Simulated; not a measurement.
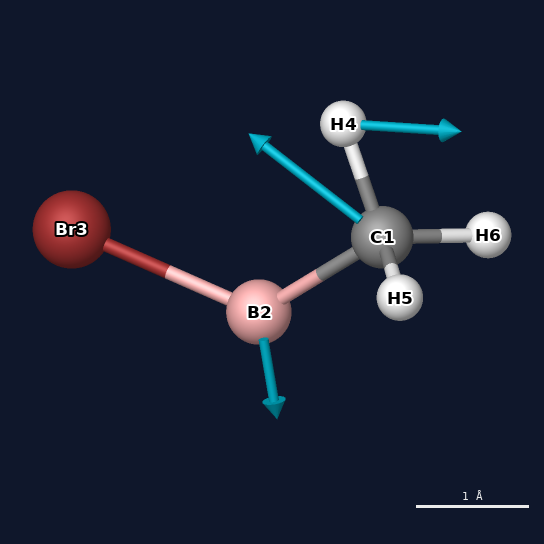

Arrows show the forces on the atoms, 2 Å of arrow for 1 eV/Å; forces under a tenth of the largest aren't drawn. Charge 0, doublet. Level of theory: PBE0-D4/def2-TZVP.

On which atom is the force largest, and how large is it?

Answer. On C1: 0.64 eV/Å.

Along which bond is the force strongest?

Answer. C1–H4, now 1.099 Å: the forces pull its atoms together, so a first step downhill shortens it.

List the force components in the frame of the picture (x right, y up, z towards the viewer), in eV/Å.

```csv
atom,Fx,Fy,Fz
C1,−0.50,0.39,−0.08
B2,0.06,−0.36,−0.13
Br3,−0.01,0.00,0.01
H4,0.45,−0.03,0.20
H5,0.00,0.00,0.00
H6,0.00,0.00,0.00
```

Timing: the run behind this (6 atoms in its input) took 9.5 s of wall time on 4 threads (processor not recorded). The program was a development build.
